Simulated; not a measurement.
**CaO: single-point calculation**

- system: CaO (Pm-3m, 2 atoms in the cell)
- method: DFT, r2SCAN, plane waves, PAW, no spin polarisation

The structure was built on a prototype by a generator. Some settings of this run were made unusual or wrong on purpose. The geometry comes from this level: r2SCAN. Figures and captions count atoms from 1; the log counts them from 0 in places.

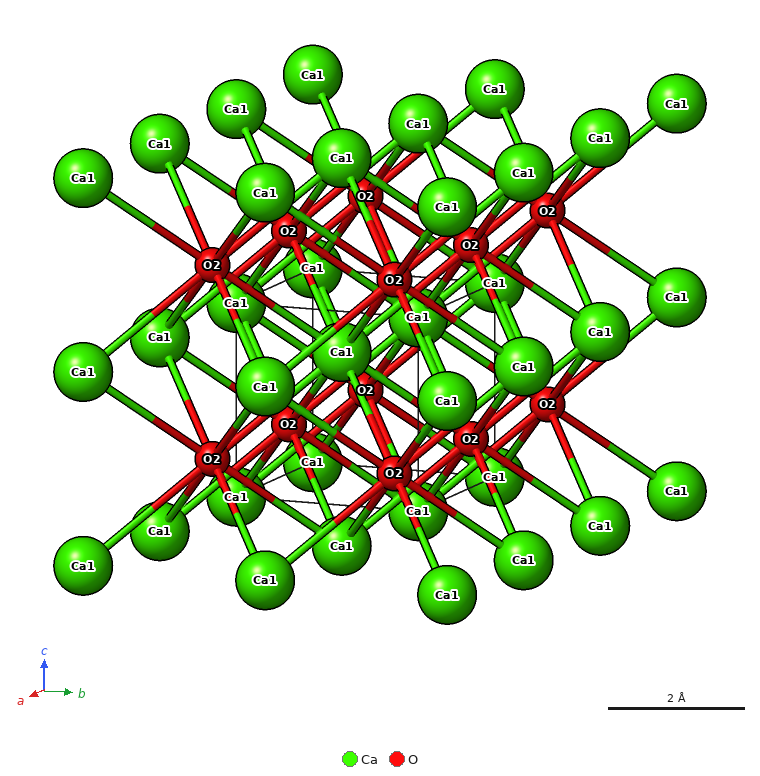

Fig. 1: The input geometry (ball-and-stick view of the cell of the calculation, repeated 3 × 2 × 2, seen slightly off an axis; atoms are numbered from 1 in the order of the input). An atom can appear more than once, as a periodic image.

### The input
```yaml
crystal:
  lattice:
    - [2.9032089648, 0.0, 0.0]
    - [0.0, 2.9032089648, 0.0]
    - [0.0, 0.0, 2.9032089648]
  atoms:
    - { symbol: Ca, position: [0.0, 0.0, 0.0] }
    - { symbol: O, position: [0.5, 0.5, 0.5] }
kpoints:
  mp_grid: { grid: [4, 4, 4] }
hamiltonian:
  xc: r2scan
scf:
  occupations: { method: fixed }
output:
  optics:
    e_range: [2, 30]
    de: 40
    sigma: 0.15
    scissors: 1.5
    scheme: gaussian
    bands: { spectra_wanted_up_to: 30 }
```

Run as:
```bash
dft run input.yaml --threads 4 --pin off --max-ram 3686MiB --backend cpu --events-out ev --progress --plain --runs-dir out
```

### The program's output
```
Engine: dft, aarch64-unknown-linux-gnu
Pseudopotentials: kind: paw
Pseudopotential: Ca, paw, valence charge 10, recommended cutoff 500 eV (meta_gga), Ca.paw
Pseudopotential: O, paw, valence charge 6, recommended cutoff 500 eV (meta_gga), O.paw
Functional definition: r2SCAN
  parameter k0 = 0.174
  parameter k1 = 0.065
  parameter a1 = 4.9479
  exchange = r2scan_x(k0 = k0, k1 = k1, a1 = a1)
  correlation = r2scan_c
Crystal: 2 atoms, lattice volume = 24.470 Å³
Basis set: ecut = 500 eV, 619 PW (Γ), exchange–correlation on 96×96×96 points (64 copies of the dense FFT grid, shifted against one another)
Bands: 12, of which v1, the nominal top of the filled ones, is band 8 counted from 1 (7 counted from 0)
Symmetry: 48 space group operations
Space group: Pm-3m (ITA 221), of the structure as read, at distance tolerance 2.9e-5 Å
k-points: 10 of 64
Non-local potential: Ca, projectors of the file, l = 0: 3, l = 1: 2, l = 2: 2
Non-local potential: O, projectors of the file, l = 0: 2, l = 1: 2, l = 2: 1
PAW form: soft (Blöchl's): semilocal exchange-correlation on the pseudo side does not see the compensation charge
PAW frozen core: Ca, regenerated for the run's functional (the file was generated under x = pbe(κ = 0.804, μ = 0.2195149727645171), c = pbe(β = 0.06672455060314922))
PAW frozen core: O, regenerated for the run's functional (the file was generated under x = pbe(κ = 0.804, μ = 0.2195149727645171), c = pbe(β = 0.06672455060314922))
PAW one-centre angular grid: Ca, 302 points (default); XC on 160 Gauss nodes
PAW one-centre angular grid: O, 302 points (default); XC on 160 Gauss nodes
Initial density: superposition of atomic densities (neutral atoms: chi_scale 0, normalization atom), corrected by the library's trained network
Initial wavefunctions: pseudopotential atomic-orbital guess
Functional: x = r2scan, c = r2scan; τ floored in thin density (d = 2e-4 eV/Å³)
SCF iter   1: F=—  HF=-2393.052330 eV  |F-HF|=—  |Δ(HF+E_count)|=         —  Δρ=1.56e-2  dr2=8.12e-2  dr2_τ=6.71e-2  ethr=1.77e-3  ⟨swp⟩=4.7  Hψ=704  notcnv=0  defer=9
preconditioner: auto → none  [insulator: Δε(μ)=3.685 eV  Ē_g=19.188 eV  n_scr=6 (ndim 8)  ℏωp=28.1 eV  f_vac=0.000  ε∞_Penn≈3.1]
SCF iter   2: F=—  HF=-2393.135602 eV  |F-HF|=—  |Δ(HF+E_count)|=   8.33e-2  Δρ=1.35e-2  dr2=2.65e-2  dr2_τ=6.61e-3  ethr=5.08e-4  ⟨swp⟩=2.5  Hψ=272  notcnv=0  defer=16
SCF iter   3: F=—  HF=-2393.129479 eV  |F-HF|=—  |Δ(HF+E_count)|=   6.12e-3  Δρ=2.89e-3  dr2=1.48e-3  dr2_τ=1.11e-4  ethr=1.65e-4  ⟨swp⟩=2.1  Hψ=181  notcnv=0  defer=19
SCF iter   4: F=—  HF=-2393.129122 eV  |F-HF|=—  |Δ(HF+E_count)|=   3.57e-4  Δρ=9.49e-4  dr2=8.99e-5  dr2_τ=2.13e-5  ethr=9.22e-6  ⟨swp⟩=3.1  Hψ=203  notcnv=0  defer=19
SCF iter   5: F=—  HF=-2393.129111 eV  |F-HF|=—  |Δ(HF+E_count)|=   1.14e-5  Δρ=1.07e-4  dr2=1.39e-6  dr2_τ=2.28e-7  ethr=5.62e-7  ⟨swp⟩=2.1  Hψ=159  notcnv=0  defer=6
SCF iter   6: F=—  HF=-2393.129113 eV  |F-HF|=—  |Δ(HF+E_count)|=   2.56e-6  Δρ=1.41e-5  dr2=3.47e-8  dr2_τ=3.99e-9  ethr=8.66e-9  ⟨swp⟩=2.3  Hψ=174  notcnv=0
SCF iter   7: F=—  HF=-2393.129113 eV  |F-HF|=—  |Δ(HF+E_count)|=  5.28e-10  Δρ=5.20e-6  dr2=7.27e-9  dr2_τ=3.12e-10  ethr=2.17e-10  ⟨swp⟩=1.5  Hψ=130  notcnv=0
SCF iter   8: F=—  HF=-2393.129113 eV  |F-HF|=—  |Δ(HF+E_count)|=   1.34e-9  Δρ=3.14e-7  dr2=2.66e-11  dr2_τ=1.06e-12  ethr=4.54e-11  ⟨swp⟩=2.0  Hψ=148  notcnv=0
SCF iter   9: F=-2393.129113 eV  HF=-2393.129113 eV  |F-HF|=9.09e-13  |Δ(HF+E_count)|=  5.00e-12  Δρ=2.60e-8  dr2=5.86e-14  dr2_τ=1.98e-14  ethr=1.00e-12  ⟨swp⟩=3.6  Hψ=470  notcnv=0
SCF 1 converged in 9 iterations: F = -2393.129113 eV  dr2 = 5.86e-14
  greatest PAW one-centre occupation: 0.995 electrons in one spin orbital (limit 2), on the Ca atom at site 0 (counted from 0), in its partial waves of l = 0
NSCF: frozen V_eff on 10 k-points
Optics k sum: 0 of 10 k-points
Optics k sum: 1 of 10 k-points
Optics k sum: 2 of 10 k-points
Optics k sum: 3 of 10 k-points
Optics k sum: 4 of 10 k-points
Optics k sum: 5 of 10 k-points
Optics k sum: 6 of 10 k-points
Optics k sum: 7 of 10 k-points
Optics k sum: 8 of 10 k-points
Optics k sum: 9 of 10 k-points
Optics k sum: 10 of 10 k-points
Optics k sum: 0 of 10 k-points
Optics k sum: 1 of 10 k-points
Optics k sum: 2 of 10 k-points
Optics k sum: 3 of 10 k-points
Optics k sum: 4 of 10 k-points
Optics k sum: 5 of 10 k-points
Optics k sum: 6 of 10 k-points
Optics k sum: 7 of 10 k-points
Optics k sum: 8 of 10 k-points
Optics k sum: 9 of 10 k-points
Optics k sum: 10 of 10 k-points
SCF converged after 9 iterations
Free energy (F): -2393.129113 eV
Harris-Foulkes:  -2393.129113 eV  (|F-HF|=9.09e-13)
Internal energy: -2393.129113 eV  (E = F + TS)
E sigma→0 (E₀):  -2393.129113 eV
Fermi energy:    9.979699 eV
--- Per-component energies (eV) ---
  E_band       = -90.484135
  E_kinetic    = 457.582124
  E_local      = -782.047884  (includes V_loc(G=0)·N_el)
  E_nonlocal   = 110.407906
  E_hartree    = 253.061651
  E_xc         = -212.719796
  E_vxc        = -303.196697  (∫ρ·V_xc dr)
  E_paw        = -1023.564193  (= ΣΔE_a)
  E_vpaw       = -97.924974  (= ΣTr[D̂ρ^β])
  E_aug_tail   = 0.001025  (compensation charges beyond the density's cutoff)
  E_vtau       = 18.571064  (kinetic-family band-sum trace: ∫τ·v_τ [+ j·A + Jᵃ·Aᵃ] dr)
  E_ewald      = -1195.597339
  E_core_change = -0.252606  (= ΣΔE_core)
  E_smearing   = -0.000000  (= −TS)
  E_closure    = 0.000000  (closes the sum)
  Σ components = -2393.129113   (vs F -2393.129113, Δ=0.00e0)
--- Band table (eV; the first three rows and the last of 10) ---
  k-point 0: bands = ["-30.8572", "-10.4322", "-10.4322", "-10.4322", "-7.4283", "9.6729", "9.6729", "9.6729", "13.2373", "13.2373", "16.0717", "19.0275"]
  k-point 1: bands = ["-30.7751", "-11.2885", "-10.3696", "-10.3696", "-6.7456", "7.6305", "9.4346", "9.4346", "13.6905", "15.4741", "18.1386", "18.8488"]
  k-point 2: bands = ["-30.6910", "-11.9664", "-10.3060", "-10.3060", "-6.1882", "6.1857", "9.1856", "9.1856", "14.2279", "17.7675", "18.7637", "18.7637"]
  k-point 9: bands = ["-30.4023", "-11.1549", "-11.1549", "-11.1549", "-6.2257", "6.5255", "6.5255", "6.5255", "18.5859", "18.5859", "18.5859", "20.5431"]
```

### What the run reported

| quantity | value |
| --- | --- |
| outcome | converged |
| space group (tolerance 0.01 Å) | Pm-3m (221) |
| electrons treated | 16 |
| free energy | −2393.1291 eV |
| Fermi energy | 9.980 eV |
| gap on the k-point mesh | 3.26 eV |
| hardware | 4 threads of Arm Neoverse V2, 24 GiB of memory available, shared host |
| wall time | 1.8 s (CPU time 5.5 s) |
| peak memory | 0.49 GiB |

Some settings of this run were drawn to be unusual or wrong. It converged; results that depend on the unusual settings are not reference values.
